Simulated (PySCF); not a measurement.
C2H6OS (dimethyl sulfoxide)

```yaml
atoms:
  - { symbol: C, position_ang: [-1.2856, 0.1557, -0.4699] }
  - { symbol: S, position_ang: [-0.0786, -1.0606, 0.2312] }
  - { symbol: C, position_ang: [1.3721, 0.0830, 0.1057] }
  - { symbol: O, position_ang: [-0.3910, -1.1600, 1.6554] }
  - { symbol: H, position_ang: [-2.2675, -0.3059, -0.4480] }
  - { symbol: H, position_ang: [-1.0006, 0.3761, -1.4922] }
  - { symbol: H, position_ang: [-1.2909, 1.0531, 0.1388] }
  - { symbol: H, position_ang: [1.1754, 0.9829, 0.6776] }
  - { symbol: H, position_ang: [2.2338, -0.4312, 0.5189] }
  - { symbol: H, position_ang: [1.5418, 0.3116, -0.9400] }
```

Geometry: GFN2-xTB.

These are results of PBE0/def2-SVPD, SCF density, gas phase in PySCF, not measurements.

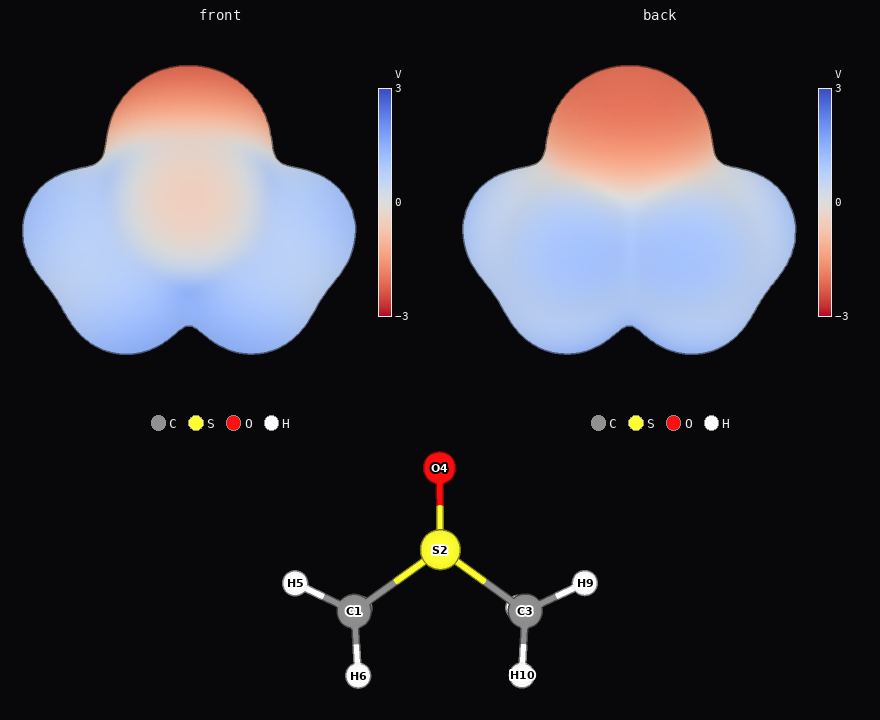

Figure 1. The molecular electrostatic potential painted on the density surface at 0.002 e/bohr³, seen from the front and from behind; red is negative and blue positive. The bare structure is drawn below in the same view.

### Which sites attract a positive test charge, and which a negative one?

A positive charge is drawn to the negative regions and a negative charge to the positive ones. The most negative region (about −2.1 V) lies over O4, the most positive (about +1.4 V) over S2, H6 and H10. O4 is a likely acceptor of a hydrogen bond.

### How polar is the molecule by this calculation?

Its dipole moment is 3.92 D.

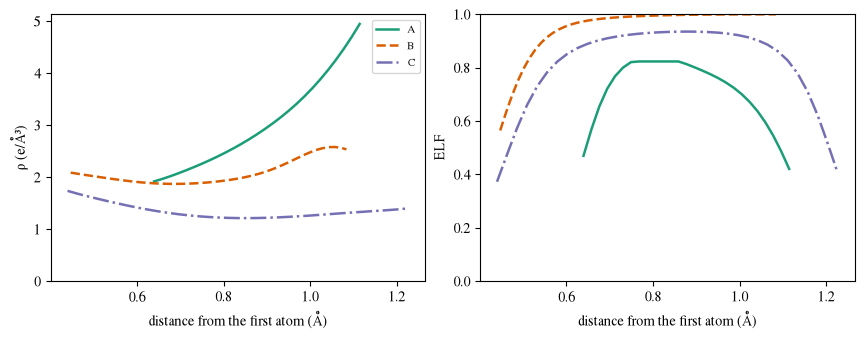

Figure 2. Total electron density and electron localisation function along straight lines between neighbouring atoms. The curves leave out the atomic cores.

### Which curve belongs to which contact (C–H, C–S and S–O)? The first atom named is at distance zero.

Curve A: S–O (1.46 Å): ρ is about 2.2 e/Å³ halfway; the ELF peaks at about 0.80 between the atoms: a short, strongly polar bond. Curve B: C–H (1.08 Å): ρ is about 2 e/Å³ halfway; the ELF climbs to about 1 towards the hydrogen, as it does in any bond to H (an ordinary covalent bond to hydrogen). Curve C: C–S (1.85 Å): ρ is about 1.2 e/Å³ halfway; the ELF peaks at about 0.95 between the atoms; a shared electron pair.

The TDDFT PBE0/def2-SVPD run behind this (10 atoms in its input) took 9.9 s on one thread of Arm Neoverse V2, with a peak memory of 0.57 GiB. The host was shared with other jobs.
